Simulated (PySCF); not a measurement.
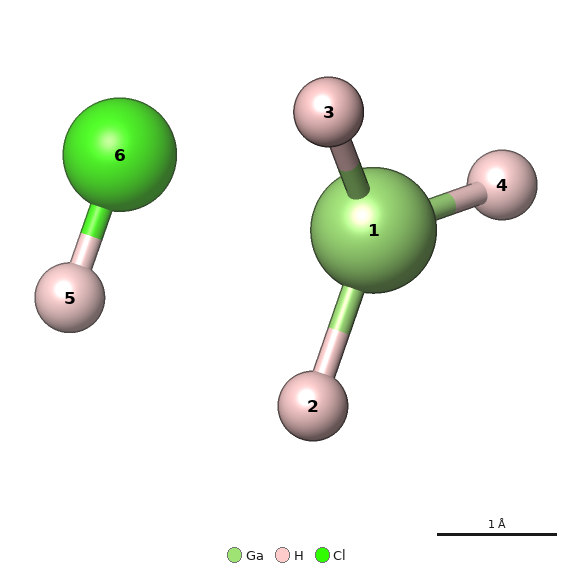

The computed structure is the end point of a PBE0-D4/def2-TZVP optimisation. No frequency run is at hand to confirm it as a minimum.

Estimate the angles H2–Ga1–H3, H3–Ga1–H4.

| angle | degrees |
| --- | --- |
| H2–Ga1–H3 | 119.3 |
| H3–Ga1–H4 | 120.4 |

Timing: a run of the PBE0-D4/def2-TZVP calculation behind this (6 atoms in its input) took 52 s on 4 threads of AMD EPYC 9B14. The host was shared with other jobs, which can slow a run.
